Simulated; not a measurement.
# The honeycomb GaP monolayer between two gates

How does the honeycomb GaP monolayer take up charge from its gate?

Method: plane-wave DFT, PBE-D3(BJ), built-in PAW.

## (1) The structure

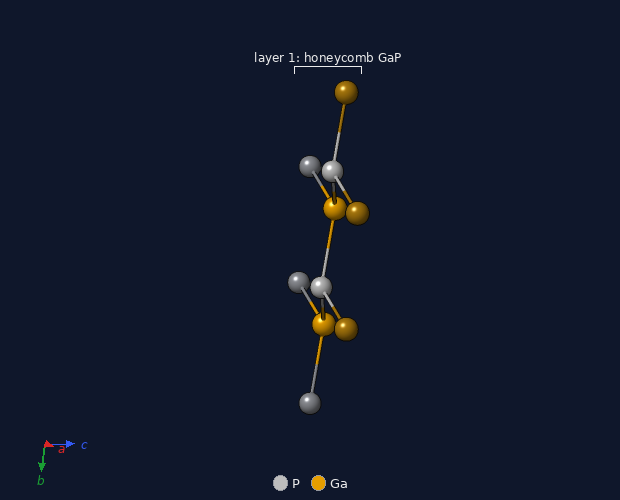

The starting structure, seen from the side, with the c axis across the page (phosphorus light grey, gallium orange). 1×2×1 cells are drawn. Some periodic images of atoms are drawn too.

The cell holds 2 atoms: 1 P and 1 Ga. Its edges and angles: a = 3.900 Å, b = 3.900 Å, c = 31.800 Å, α = 90.0°, β = 90.0°, γ = 120.0°. Vacuum lies along c.

## (2) Relaxing the slab

The starting cell is a guess, so the in-plane lattice and the atoms are relaxed first, with the slab cut off from its images along the normal.

input.yaml

```yaml
crystal:
  lattice:
    - [3.9, 0.0, 0.0]
    - [-1.95, 3.3774990748, 0.0]
    - [0.0, 0.0, 31.7999999994]
  atoms:
    - { symbol: P, position: [0.6666666667, 0.3333333333, 0.4937106918] }
    - { symbol: Ga, position: [0.3333333333, 0.6666666667, 0.5062893082] }
  periodic: [true, true, false]
kpoints:
  mp_grid: { grid: [12, 12, 1] }
hamiltonian:
  xc: pbe
  dispersion: d3bj
scf:
  occupations: { method: fermi_dirac, width: 0.05 }
  convergence: { dr2_threshold: 1.0e-09 }
relax:
  f_tol: 0.004
  max_steps: 90
  cell: {}
output:
  write_potential: true
  write_density: true
  volumetric_format: npy
```

Run with:

```console
$ dft run input.yaml --threads 4 --pin off --max-ram 16384MiB --backend cpu --events-out ev --progress --plain --runs-dir out
```

Numbers of over 12 decimals in the logs are rounded to 6 here.

The program printed:

```text
Warning: relax.cell: scf.convergence.dr2_threshold = 1e-9 eV is looser than the 1.8491124255e-10 eV advised for a relaxation that steers and ends on the stress (1e-10 eV for each atom of the cell: 2, times the square of relax.cell.stress_2d_tol = 0.05 N/m over 10.4 Å (the atoms' height at the walk's start and 5 Å past either face), 4.808e-2 GPa, over a crystal's default 0.05). What an SCF threshold leaves in a stress goes as its square root, and in the free energy as the threshold itself, and one threshold admits the most on a small cell: [figures from the program's tests cut] Set scf.convergence.dr2_threshold to 1.8491124255e-10 eV or tighter. [rest of the remark cut]
Engine: dft, aarch64-unknown-linux-gnu
Pseudopotentials: kind: paw
Pseudopotential: P, paw, valence charge 5, recommended cutoff 420 eV (normal), P.paw
Pseudopotential: Ga, paw, valence charge 13, recommended cutoff 420 eV (normal), Ga.paw
Functional definition: PBE
  parameter kappa = 0.804
  parameter beta = 0.066725
  exchange = pbe_x(kappa = kappa, mu = beta*pi^2/3)
  correlation = pbe_c(beta = beta)
Crystal: 2 atoms, lattice volume = 418.877 Å³
Basis set: ecut = 420 eV, 8267 PW (Γ), exchange–correlation on 54×54×432 points (8 copies of the dense FFT grid, shifted against one another)
Bands: 13, of which v1, the nominal top of the filled ones, is band 9 counted from 1 (8 counted from 0)
Symmetry: 6 space group operations
Space group: P3m1 (ITA 156), of the structure as read, at distance tolerance 7.5e-5 Å
k-points: 19 of 144 (time reversal used)
Non-local potential: P, projectors of the file, l = 0: 2, l = 1: 2, l = 2: 2
Non-local potential: Ga, projectors of the file, l = 0: 2, l = 1: 2, l = 2: 3, l = 3: 1
PAW form: soft (Blöchl's): semilocal exchange-correlation on the pseudo side does not see the compensation charge
PAW one-centre angular grid: P, 110 points (default); XC on 64 Gauss nodes
PAW one-centre angular grid: Ga, 590 points (default); XC on 64 Gauss nodes
Initial density: superposition of atomic densities (neutral atoms: chi_scale 0, normalization atom), corrected by the library's trained network
Initial wavefunctions: pseudopotential atomic-orbital guess
Functional: x = pbe(κ = 0.804, μ = 0.219515), c = pbe(β = 0.066725)
SCF iter   1: F=—  HF=-4538.945216 eV  |F-HF|=—  |Δ(HF+E_count)|=         —  Δρ=1.20e-3  dr2=9.61e-3  ethr=1.77e-3  ⟨swp⟩=10.8  Hψ=2237  notcnv=0
preconditioner: auto → none  [insulator: Δε(μ)=1.603 eV  Ē_g=14.627 eV  σ=0.050 eV  W_gap=1.00  n_scr=16 (ndim 8)  ℏωp=7.7 eV  f_vac=0.839  D(μ)=0.00/eV (n_scr^D=0)  ε∞_Penn≈1.3]
SCF iter   2: F=—  HF=-4538.945193 eV  |F-HF|=—  |Δ(HF+E_count)|=   2.25e-5  Δρ=5.46e-4  dr2=3.69e-3  ethr=5.34e-5  ⟨swp⟩=3.7  Hψ=739  notcnv=0
SCF iter   3: F=—  HF=-4538.945373 eV  |F-HF|=—  |Δ(HF+E_count)|=   1.80e-4  Δρ=3.27e-4  dr2=2.28e-3  ethr=2.05e-5  ⟨swp⟩=3.8  Hψ=567  notcnv=0
SCF iter   4: F=—  HF=-4538.945228 eV  |F-HF|=—  |Δ(HF+E_count)|=   1.45e-4  Δρ=1.20e-4  dr2=9.10e-5  ethr=1.27e-5  ⟨swp⟩=2.4  Hψ=383  notcnv=0
SCF iter   5: F=—  HF=-4538.945316 eV  |F-HF|=—  |Δ(HF+E_count)|=   8.79e-5  Δρ=5.08e-5  dr2=1.01e-5  ethr=5.06e-7  ⟨swp⟩=3.4  Hψ=604  notcnv=0
SCF iter   6: F=—  HF=-4538.945338 eV  |F-HF|=—  |Δ(HF+E_count)|=   2.23e-5  Δρ=1.13e-5  dr2=3.50e-7  ethr=5.61e-8  ⟨swp⟩=3.3  Hψ=502  notcnv=0
SCF iter   7: F=—  HF=-4538.945359 eV  |F-HF|=—  |Δ(HF+E_count)|=   2.07e-5  Δρ=2.97e-6  dr2=2.33e-8  ethr=1.94e-9  ⟨swp⟩=2.9  Hψ=547  notcnv=0
SCF iter   8: F=—  HF=-4538.945359 eV  |F-HF|=—  |Δ(HF+E_count)|=   1.10e-7  Δρ=9.80e-7  dr2=3.49e-9  ethr=1.29e-10  ⟨swp⟩=2.8  Hψ=514  notcnv=0
SCF iter   9: F=-4538.945359 eV  HF=-4538.945359 eV  |F-HF|=9.67e-10  |Δ(HF+E_count)|=   5.82e-9  Δρ=1.72e-7  dr2=1.19e-10  ethr=5.56e-12  ⟨swp⟩=11.1  Hψ=1715  notcnv=0
SCF 1 converged in 9 iterations: F = -4538.945359 eV  dr2 = 1.19e-10
  greatest PAW one-centre occupation: 0.995 electrons in one spin orbital (limit 2), on the Ga atom at site 1 (counted from 0), in its partial waves of l = 2
relax step   1: F+E_penalty+E_count = -4538.94535932 eV  Δ(F+E_penalty+E_count) = +0.000e0 eV  max|allowed force component| = 3.139e-2 eV/Å  Δτ_max = 0.0000 Å  P = -0.473 N/m  Ω = 418.877 Å³  fix = [c, alpha, beta]  reactions: c +0.000 N/m  (9 SCF iters, accepted)
Crystal: 2 atoms, lattice volume = 416.777 Å³
Basis set: ecut = 420 eV, 8207 PW (Γ), exchange–correlation on 54×54×432 points (8 copies of the dense FFT grid, shifted against one another)
Initial density: handed on by an earlier stage of this run
Initial wavefunctions: those handed on with the density
iter 1 solved again at ethr=7.02e-7 eV; its pass at ethr=3.10e-3 eV (dr2=1.26e-4 eV) is discarded
SCF iter   1: F=—  HF=-4538.946881 eV  |F-HF|=—  |Δ(HF+E_count)|=         —  Δρ=1.37e-4  dr2=1.52e-4  ethr=7.02e-7  ⟨swp⟩=3.5  Hψ=1947  notcnv=0
preconditioner: auto → none  [insulator: Δε(μ)=1.706 eV  Ē_g=14.651 eV  σ=0.050 eV  W_gap=1.00  n_scr=16 (ndim 8)  ℏωp=7.7 eV  f_vac=0.837  D(μ)=0.00/eV (n_scr^D=0)  ε∞_Penn≈1.3]
SCF iter   2: F=—  HF=-4538.946836 eV  |F-HF|=—  |Δ(HF+E_count)|=   4.42e-5  Δρ=6.17e-5  dr2=4.38e-5  ethr=7.02e-7  ⟨swp⟩=3.1  Hψ=442  notcnv=0
SCF iter   3: F=—  HF=-4538.946839 eV  |F-HF|=—  |Δ(HF+E_count)|=   2.39e-6  Δρ=3.40e-5  dr2=2.63e-5  ethr=2.43e-7  ⟨swp⟩=2.8  Hψ=373  notcnv=0
SCF iter   4: F=—  HF=-4538.946835 eV  |F-HF|=—  |Δ(HF+E_count)|=   3.62e-6  Δρ=1.36e-5  dr2=7.11e-7  ethr=1.46e-7  ⟨swp⟩=2.0  Hψ=303  notcnv=0
SCF iter   5: F=—  HF=-4538.946854 eV  |F-HF|=—  |Δ(HF+E_count)|=   1.85e-5  Δρ=3.69e-6  dr2=4.92e-8  ethr=3.95e-9  ⟨swp⟩=3.1  Hψ=495  notcnv=0
SCF iter   6: F=—  HF=-4538.946854 eV  |F-HF|=—  |Δ(HF+E_count)|=   1.53e-8  Δρ=1.14e-6  dr2=4.40e-9  ethr=2.74e-10  ⟨swp⟩=2.6  Hψ=465  notcnv=0
SCF iter   7: F=-4538.946854 eV  HF=-4538.946854 eV  |F-HF|=2.30e-10  |Δ(HF+E_count)|=   3.87e-9  Δρ=2.25e-7  dr2=1.91e-10  ethr=5.56e-12  ⟨swp⟩=11.2  Hψ=1778  notcnv=0
SCF 2 converged in 7 iterations: F = -4538.946854 eV  dr2 = 1.91e-10
relax step   2: F+E_penalty+E_count = -4538.94685377 eV  Δ(F+E_penalty+E_count) = -1.494e-3 eV  max|allowed force component| = 2.073e-2 eV/Å  Δτ_max = 0.0006 Å  P = -0.242 N/m  Ω = 416.777 Å³  energy of the carried Pulay correction = +4.905e-5 eV  fix = [c, alpha, beta]  reactions: c -0.000 N/m  (7 SCF iters, accepted)
Crystal: 2 atoms, lattice volume = 414.686 Å³
Basis set: ecut = 420 eV, 8159 PW (Γ), exchange–correlation on 54×54×432 points (8 copies of the dense FFT grid, shifted against one another)
iter 1 solved again at ethr=7.01e-7 eV; its pass at ethr=3.10e-3 eV (dr2=1.26e-4 eV) is discarded
SCF iter   1: F=—  HF=-4538.947440 eV  |F-HF|=—  |Δ(HF+E_count)|=         —  Δρ=1.42e-4  dr2=1.52e-4  ethr=7.01e-7  ⟨swp⟩=3.7  Hψ=1978  notcnv=0
preconditioner: auto → none  [insulator: Δε(μ)=1.765 eV  Ē_g=14.669 eV  σ=0.050 eV  W_gap=1.00  n_scr=16 (ndim 8)  ℏωp=7.7 eV  f_vac=0.838  D(μ)=0.00/eV (n_scr^D=0)  ε∞_Penn≈1.3]
SCF iter   2: F=—  HF=-4538.947393 eV  |F-HF|=—  |Δ(HF+E_count)|=   4.68e-5  Δρ=5.77e-5  dr2=3.03e-5  ethr=7.01e-7  ⟨swp⟩=2.9  Hψ=433  notcnv=0
SCF iter   3: F=—  HF=-4538.947398 eV  |F-HF|=—  |Δ(HF+E_count)|=   5.70e-6  Δρ=3.19e-5  dr2=2.18e-5  ethr=1.68e-7  ⟨swp⟩=2.7  Hψ=377  notcnv=0
SCF iter   4: F=—  HF=-4538.947394 eV  |F-HF|=—  |Δ(HF+E_count)|=   4.87e-6  Δρ=1.43e-5  dr2=9.03e-7  ethr=1.21e-7  ⟨swp⟩=2.1  Hψ=302  notcnv=0
SCF iter   5: F=—  HF=-4538.947414 eV  |F-HF|=—  |Δ(HF+E_count)|=   2.03e-5  Δρ=3.84e-6  dr2=4.49e-8  ethr=5.02e-9  ⟨swp⟩=2.8  Hψ=466  notcnv=0
SCF iter   6: F=—  HF=-4538.947414 eV  |F-HF|=—  |Δ(HF+E_count)|=   2.36e-8  Δρ=1.01e-6  dr2=3.43e-9  ethr=2.49e-10  ⟨swp⟩=2.7  Hψ=467  notcnv=0
SCF iter   7: F=-4538.947414 eV  HF=-4538.947414 eV  |F-HF|=2.52e-10  |Δ(HF+E_count)|=   3.29e-9  Δρ=2.56e-7  dr2=2.22e-10  ethr=5.56e-12  ⟨swp⟩=11.1  Hψ=1735  notcnv=0
SCF 3 converged in 7 iterations: F = -4538.947414 eV  dr2 = 2.22e-10
relax step   3: F+E_penalty+E_count = -4538.94741396 eV  Δ(F+E_penalty+E_count) = -5.602e-4 eV  max|allowed force component| = 5.323e-3 eV/Å  Δτ_max = 0.0009 Å  P = +0.005 N/m  Ω = 414.686 Å³  energy of the carried Pulay correction = +9.814e-5 eV  fix = [c, alpha, beta]  reactions: c +0.000 N/m  (7 SCF iters, accepted)
[...]
relax step   4: F+E_penalty+E_count = -4538.94741995 eV  Δ(F+E_penalty+E_count) = -5.989e-6 eV  max|allowed force component| = 3.450e-3 eV/Å  Δτ_max = 0.0008 Å  P = +0.001 N/m  Ω = 414.762 Å³  energy of the carried Pulay correction = +9.635e-5 eV  fix = [c, alpha, beta]  reactions: c +0.000 N/m  (6 SCF iters, accepted)
Initial wavefunctions: pseudopotential atomic-orbital guess (no wavefunctions were taken with the density)
iter 1 solved again at ethr=7.58e-7 eV; its pass at ethr=3.10e-3 eV (dr2=1.36e-4 eV) is discarded
SCF iter   1: F=—  HF=-4538.947296 eV  |F-HF|=—  |Δ(HF+E_count)|=         —  Δρ=4.02e-6  dr2=1.89e-8  ethr=7.58e-7  ⟨swp⟩=4.1  Hψ=3135  notcnv=0
eigensolver tolerance schedule: the retry pair's looser diagonalisation over-reported the residual by 7229.00 of it (diagonalisation noise at an unbounded share of the residual, at the tolerance the schedule requests for it); recorded, not acted on — ethr = c·dr2/N_el stays at c = 1.0e-1
preconditioner: auto → none  [insulator: Δε(μ)=1.763 eV  Ē_g=14.667 eV  σ=0.050 eV  W_gap=1.00  n_scr=16 (ndim 8)  ℏωp=7.7 eV  f_vac=0.838  D(μ)=0.00/eV (n_scr^D=0)  ε∞_Penn≈1.3]
SCF iter   2: F=—  HF=-4538.947325 eV  |F-HF|=—  |Δ(HF+E_count)|=   2.91e-5  Δρ=2.58e-6  dr2=1.00e-8  ethr=1.05e-10  ⟨swp⟩=4.9  Hψ=783  notcnv=0
SCF iter   3: F=—  HF=-4538.947325 eV  |F-HF|=—  |Δ(HF+E_count)|=   9.84e-9  Δρ=7.18e-7  dr2=1.07e-8  ethr=5.57e-11  ⟨swp⟩=3.1  Hψ=458  notcnv=0
SCF iter   4: F=—  HF=-4538.947325 eV  |F-HF|=—  |Δ(HF+E_count)|=   1.23e-9  Δρ=4.18e-7  dr2=3.62e-9  ethr=5.57e-11  ⟨swp⟩=3.2  Hψ=449  notcnv=0
SCF iter   5: F=-4538.947325 eV  HF=-4538.947325 eV  |F-HF|=1.10e-10  |Δ(HF+E_count)|=  5.76e-10  Δρ=1.46e-7  dr2=1.79e-10  ethr=5.56e-12  ⟨swp⟩=13.9  Hψ=2471  notcnv=0
SCF 5 converged in 5 iterations: F = -4538.947325 eV  dr2 = 1.79e-10
relax step   5: F+E_penalty+E_count = -4538.94732519 eV  Δ(F+E_penalty+E_count) = +9.476e-5 eV  max|allowed force component| = 3.438e-3 eV/Å  Δτ_max = 0.0000 Å  P = +0.001 N/m  Ω = 414.762 Å³  fix = [c, alpha, beta]  reactions: c +0.000 N/m  stress off target by 9.80e-4 N/m on what of the cell is left free  SCF on the basis re-selected at this cell (its energy is not comparable with the rows above)  (5 SCF iters)
basis re-selected at this cell: Δ(F+E_penalty+E_count) = +9.476e-5 eV, ΔP = -0.000 N/m vs the last step (what re-selecting the basis moved, of the pressure what is left beyond the Pulay correction that the steps carried, after the strain that the cell walked since its last selection, with what the two solves' SCF thresholds leave and, on support functions, any second-order correction that the steps lacked; it is no m [...]
SCF converged after 5 iterations
Free energy (F): -4538.947325 eV
Harris-Foulkes:  -4538.947325 eV  (|F-HF|=1.10e-10)
Internal energy: -4538.947325 eV  (E = F + TS)
E sigma→0 (E₀):  -4538.947325 eV
Fermi energy:    -4.429666 eV
--- Per-component energies (eV) ---
  E_band       = -275.011079
  E_kinetic    = 184.167664
  E_local      = -18638.487052  (includes V_loc(G=0)·N_el)
  E_nonlocal   = 457.978303
  E_hartree    = 9127.733067
  E_xc         = -129.553475
  E_vxc        = -117.194538  (∫ρ·V_xc dr)
  E_paw        = -2557.159206  (= ΣΔE_a)
  E_vpaw       = -416.941793  (= ΣTr[D̂ρ^β])
  E_aug_tail   = -0.000112  (compensation charges beyond the density's cutoff)
  E_ewald      = 7016.631825
  E_disp       = -0.258339  (pairwise vdW)
  E_smearing   = -0.000000  (= −TS)
  E_closure    = 0.000000  (closes the sum)
  Σ components = -4538.947325   (vs F -4538.947325, Δ=0.00e0)
--- Forces (eV/Å), atoms counted from 1 ---
  atom   1  P      0.00000000    -0.00000000     0.00343523
  atom   2  Ga    -0.00000000     0.00000000    -0.00344031
  max |Σ_I F_I| component: 5.09e-6 eV/Å
--- 2D stress c σ (N/m, compression-positive) ---
        0.000980      -0.000000      -0.000000
       -0.000000       0.000980       0.000000
       -0.000000       0.000000       0.000000
  P = ½ c Tr σ = 0.0010 N/m
--- Band table (eV; the first three rows and the last of 19) ---
  k-point 0: bands = [... 5 lower, -16.3621, -7.6381, -5.7666, -5.7666, -3.5748, -1.5607, -0.4575, -0.4575]
  k-point 1: bands = [... 5 lower, -16.2904, -7.6054, -6.4449, -5.9068, -3.0030, -1.4729, -0.5171, -0.1945]
  k-point 2: bands = [... 5 lower, -16.0781, -7.9881, -7.1006, -6.2417, -2.4543, -1.3699, -0.1900, 0.0930]
  k-point 18: bands = [... 5 lower, -14.2926, -11.5221, -8.9340, -5.3375, -3.1534, 0.4045, 0.9199, 2.3651]
  the weakly bound empty levels are not read free of the cell's end (no_gap_told)
--- Relaxed structure (4 steps of the walk, 4 accepted, 1 SCFs on fresh bases) ---
  F+E_penalty+E_count = -4538.94732519 eV   max|allowed force component| = 3.438e-3 eV/Å   (the final SCF, on the basis selected at the relaxed cell)
  cell:  # Å, volume = 414.7620 Å³
    - [3.880794, 0.0, 0]
    - [-1.940397, 3.360866, 0]
    - [0, 0, 31.7999999994]
  atoms:
    - { symbol: P, position: [0.666667, 0.333333, 0.493746] }
    - { symbol: Ga, position: [0.333333, 0.666667, 0.506254] }
```

Wall time 13 s (4 threads of Arm Neoverse V1, shared host); peak memory 0.65 GiB; 49 s of CPU time.

The steps of the relaxation:

| step | energy less that of the first step (eV) | largest force component (eV/Å) | volume (Å³) |
| --- | --- | --- | --- |
| 1 | 0.0000 | 0.0314 | 418.88 |
| 2 | -0.0015 | 0.0207 | 416.78 |
| 3 | -0.0021 | 0.0053 | 414.69 |
| 4 | -0.0021 | 0.0034 | 414.76 |
| 5* | -0.0020 | 0.0034 | 414.76 |

Relaxation steps marked * repeat the geometry before them on a plane-wave basis chosen anew for their cell, so energy and pressure can jump there.

Forces are held to the 6 operations that the run works with; a distortion that breaks them can't arise in this run.

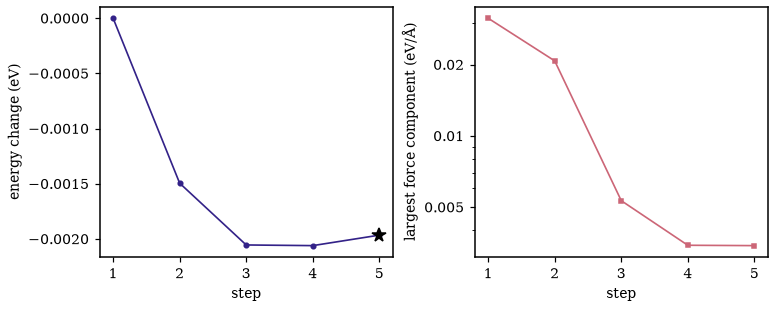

Energy and largest force along the relaxation. Stars mark steps on a basis chosen anew.

| cell as run | before | after | change |
| --- | --- | --- | --- |
| a (Å) | 3.900 | 3.881 | -0.5 % |
| b (Å) | 3.900 | 3.881 | -0.5 % |

The relaxed structure:

```cif
data_structure
_symmetry_space_group_name_H-M 'P 1'
_symmetry_Int_Tables_number 1
_cell_length_a 3.8808
_cell_length_b 3.8808
_cell_length_c 31.8000
_cell_angle_alpha 90.000
_cell_angle_beta 90.000
_cell_angle_gamma 120.000
_cell_volume 414.76
loop_
_atom_site_label
_atom_site_type_symbol
_atom_site_fract_x
_atom_site_fract_y
_atom_site_fract_z
_atom_site_occupancy
P1 P 0.66667 0.33333 0.49375 1
Ga2 Ga 0.33333 0.66667 0.50625 1
```

The lattice constant a goes from 3.900 to 3.881 Å.

(Continued in part 2 of 4.)

[Logs are printed without paths, hosts, clocks, repeated set-up lines and the standing remarks that a program may print on its own settings, such as how far it seeks lower states.]

[Hosts, paths, dates, database ids (printed as entryN), source tags and the programs' standing remarks are cut or masked in the printed files.]

[Maps of the electrostatic potential energy from the program leave out the sawtooth potential of an applied field or a dipole correction, so their vacuum need not be flat; planar profiles and work functions include it.]
